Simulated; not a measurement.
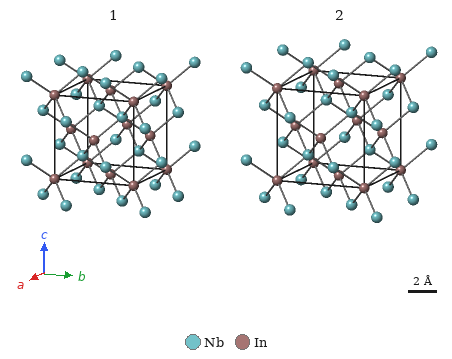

Two geometries of a crystal of NbIn (a generated structure, set up in F-43m), drawn at one scale. One is the start of a relaxation, the other its converged end. A ball-and-stick model of the conventional cell (4 times the calculation's cell), seen slightly off an axis. Lengths and directions refer to the drawn axes.

Theory: DFT PBE, scalar-relativistic, plane waves, PAW. (plane-wave cutoff 420 eV; k-point mesh 10 × 10 × 10; occupations gaussian; smearing width 0.1 eV; no spin polarisation; cell and atoms relaxed; force threshold 0.005 eV/Å; at most 80 steps)

> Which geometry has the lower energy?

Structure 1 is the relaxed one. No atom moves by more than 0.005 Å relative to the cell. Cell: a = b = c 6.939 → 6.306 Å (−9.1 %). Volume −24.9 %. Near-neighbour distances that change, for instance: In–Nb 3.005 → 2.731 Å. The space group stays F-43m (No. 216). Over 4 accepted moves (5 points after the start) the energy falls by 0.622 eV per cell of the calculation. All forces vanish by symmetry, so only the cell relaxes. Pressure: −7.34 GPa at the start and −0.03 GPa at the end. At 1 point the geometry stayed and the basis and grid were re-selected for the new cell (energy shift of 1.7 meV per cell of the calculation at most each time). The run took of the order of 40 core-seconds on a shared host.
